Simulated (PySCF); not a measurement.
```xyz
2

Si    0.0000    0.0000   -0.5169
C     0.0000    0.0000    1.2051
```

All numbers below come from PBE0/aug-pcseg-1, non-relativistic, at a bond length of 1.722 Å (PySCF).

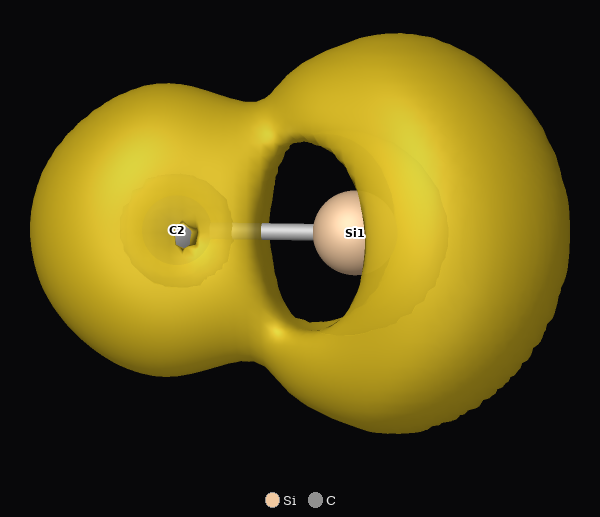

SiC (triplet). Isosurface of the electron localisation function at 0.75 (yellow), seen from one side. Only the valence region is drawn (cores and ρ < 0.01 e/Å³ removed).

**Identify the bonds, lone pairs and shells in this picture.**

The surface consists of one joined region spread over several atoms (C, Si), in which their bonds and any lone pairs are merged.

Values along some short contacts:
C–Si (1.72 Å): the ELF peaks at about 0.85 between the atoms (localised, covalent bonding).
